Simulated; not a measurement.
System: a free Db atom, configuration [Rn] 5f14 6d3 7s2 (high spin). It is put inside a hard spherical wall of varying radius. Level of theory: scalar-relativistic Kohn-Sham, r2SCAN, spin-polarised, spherical densities, finite nucleus. Computed with the in-house radial solver. Wanted, and plotted below: the outer orbital energies (spin up).

The levels rise as the wall closes in: 6d↑ goes from −3.62 eV at 20 bohr to 18.4 eV at 3 bohr and passes zero between 5 and 3.5 bohr. On compression 6d↑ drops below 7s↑ between 5 and 3.5 bohr; the level of higher l rises less. The fastest to rise is 7p↑ (by 54.4 eV), the slowest 6p↑ (by 17.7 eV): the wall presses hardest on the most extended orbitals.

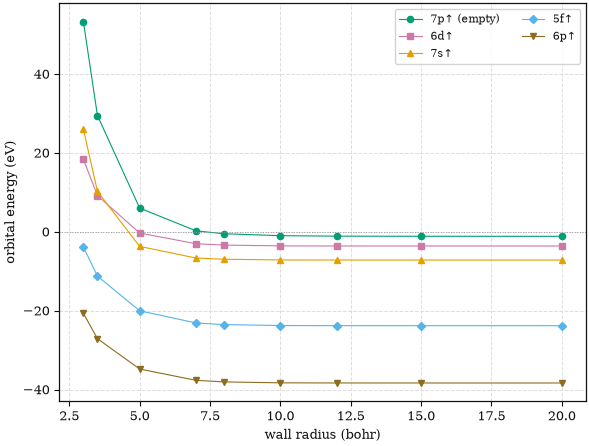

Cost: 9 timed runs behind this took 0.41 to 0.46 s of wall time each (median 0.45 s), on one thread (processor not recorded).
